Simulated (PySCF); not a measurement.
```xyz
20

C     1.0491    2.4676    0.2097
Si    0.4878    0.7109    0.6725
O     1.6780   -0.3275    0.2742
Si    2.8714   -1.1036   -0.4914
Si   -1.3746    0.0344   -0.5410
C    -1.5346   -1.8726   -0.6354
P    -3.2579    0.9571    0.3061
H     1.2726    2.5372   -0.8521
H     0.2797    3.2004    0.4327
H     1.9476    2.7549    0.7493
H     0.4270    0.5772    2.1374
H     2.6659   -2.5164   -0.1807
H     2.7345   -0.8353   -1.9233
H     4.1344   -0.5894    0.0331
H    -1.4093    0.5120   -1.9442
H    -2.3846   -2.1803   -1.2401
H    -0.6395   -2.3096   -1.0688
H    -1.6622   -2.3044    0.3548
H    -3.1886    0.2954    1.5180
H    -4.1018    0.0027   -0.2235
```

Geometry: GFN2-xTB.

Theory: PBE0/pcSseg-1, SCF density, gas phase, non-relativistic (PySCF 2.14.0).

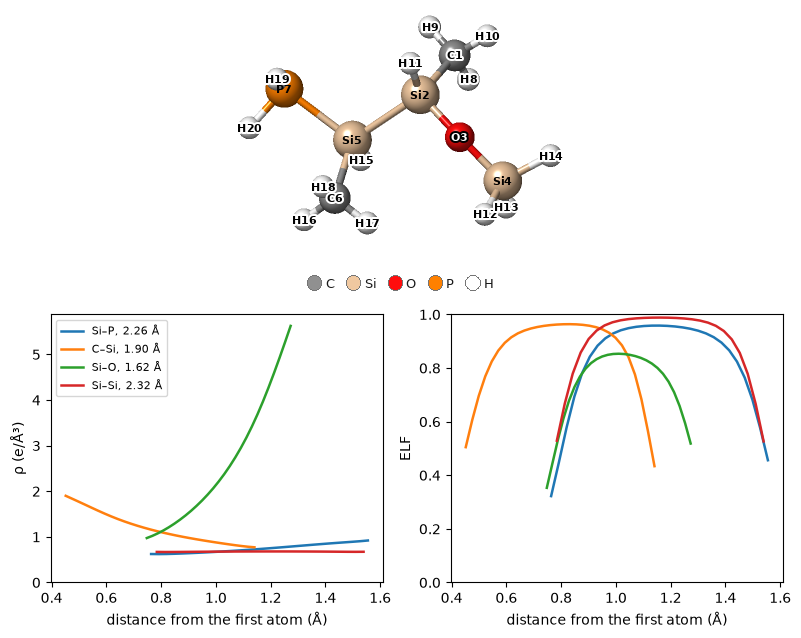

C2H13OPSi3. Electron density and ELF along straight lines between neighbouring atoms. The curves leave out the atomic cores. The structure is drawn too.

What kind of bonding do the profiles show?

Answer. Si–P (2.26 Å): ρ at the midpoint is about 0.72 e/Å³, with its minimum of 0.62 e/Å³ about 0.8 Å from Si; the ELF peaks at about 0.95 between the atoms; localised, covalent bonding.
C–Si (1.90 Å): ρ at the midpoint is about 0.93 e/Å³; the ELF peaks at about 0.95 between the atoms, as expected for a shared electron pair.
Si–O (1.62 Å): ρ at the midpoint is about 1.1 e/Å³; the ELF peaks at about 0.85 between the atoms; a short, strongly polar bond.
Si–Si (2.32 Å): the density is about 0.68 e/Å³ at the midpoint; the ELF peaks at about 1 between the atoms (localised, covalent bonding).

Timing: the PBE0/pcSseg-1 NMR shielding run behind this (20 atoms in its input) took 2.2 min (wall time) on one thread of Intel Xeon at 2.5 GHz, with a peak memory of 0.96 GiB. The host was shared with other jobs, which can slow a run.
